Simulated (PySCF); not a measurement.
**C4H7N3OSi (SMILES C=Cc1n[nH]c(O[SiH3])n1): density, localisation and related maps**

```yaml
atoms:
  - { symbol: C, position_ang: [2.8428, 0.9135, 0.3481] }
  - { symbol: C, position_ang: [2.4925, -0.3076, -0.0339] }
  - { symbol: C, position_ang: [1.1170, -0.7151, -0.1915] }
  - { symbol: N, position_ang: [0.7692, -1.9265, -0.5743] }
  - { symbol: N, position_ang: [-0.5776, -1.8900, -0.5962] }
  - { symbol: C, position_ang: [-0.9831, -0.6533, -0.2238] }
  - { symbol: O, position_ang: [-2.2482, -0.3258, -0.1555] }
  - { symbol: Si, position_ang: [-2.7647, 1.1833, 0.2955] }
  - { symbol: N, position_ang: [0.0478, 0.1037, 0.0357] }
  - { symbol: H, position_ang: [2.0932, 1.6565, 0.5591] }
  - { symbol: H, position_ang: [3.8740, 1.2005, 0.4583] }
  - { symbol: H, position_ang: [3.2162, -1.0786, -0.2542] }
  - { symbol: H, position_ang: [-1.1211, -2.6958, -0.8580] }
  - { symbol: H, position_ang: [-4.1895, 0.9149, 0.1544] }
  - { symbol: H, position_ang: [-2.3330, 1.4536, 1.6620] }
  - { symbol: H, position_ang: [-2.2430, 2.1757, -0.6370] }
```

Geometry: GFN2-xTB.

All numbers below come from PBE0/pcSseg-1, SCF density, gas phase, non-relativistic in PySCF 2.14.0.

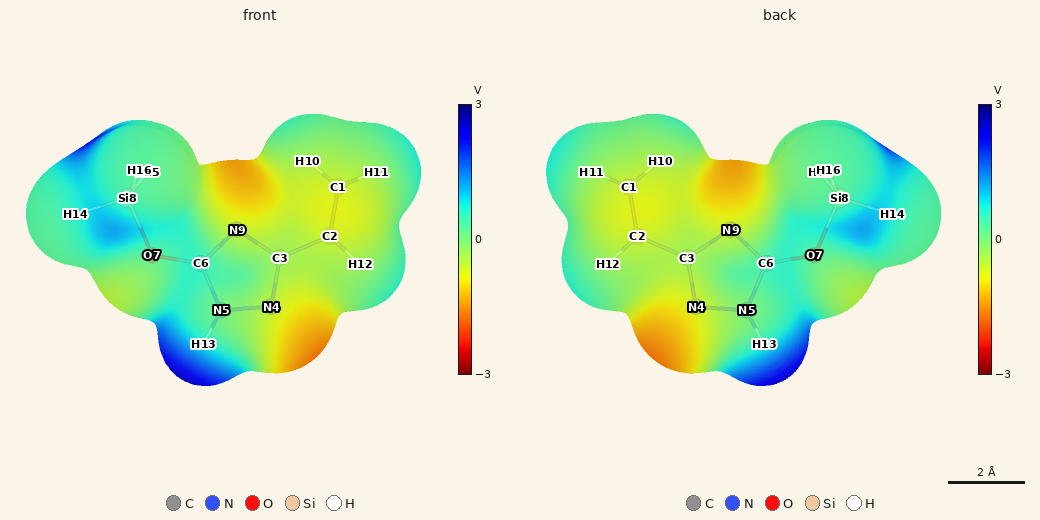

Figure 1. The molecular electrostatic potential painted on the density surface at 0.002 e/bohr³, seen from the front and from behind; red is negative and blue positive.

Q: Where is the surface potential most negative and most positive?

A: The most negative region (about −1.6 V) lies over N4, the most positive (about +2.5 V) over H13. N4 is a likely acceptor of a hydrogen bond.

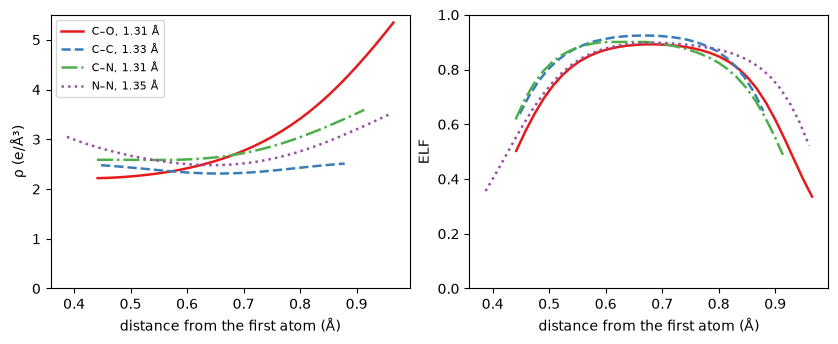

Figure 2. Total electron density and ELF along straight lines between neighbouring atoms. The curves leave out the atomic cores.

Q: What kind of bonding do the profiles show?

A: C–O (1.31 Å): the density is about 2.6 e/Å³ at the midpoint; the ELF peaks at about 0.90 between the atoms; a polar covalent bond.
C–C (1.33 Å): ρ at the midpoint is about 2.3 e/Å³; the ELF peaks at about 0.90 between the atoms (a short, multiple covalent bond).
C–N (1.31 Å): ρ at the midpoint is about 2.6 e/Å³; the ELF peaks at about 0.90 between the atoms (localised, covalent bonding).
N–N (1.35 Å): ρ is about 2.5 e/Å³ halfway; the ELF peaks at about 0.90 between the atoms (localised, covalent bonding).

The PBE0/pcSseg-1 NMR shielding run behind this (16 atoms in its input) needed 74 s of wall time on one thread of Arm Neoverse N1, with a peak memory of 0.85 GiB. The host was shared with other jobs.
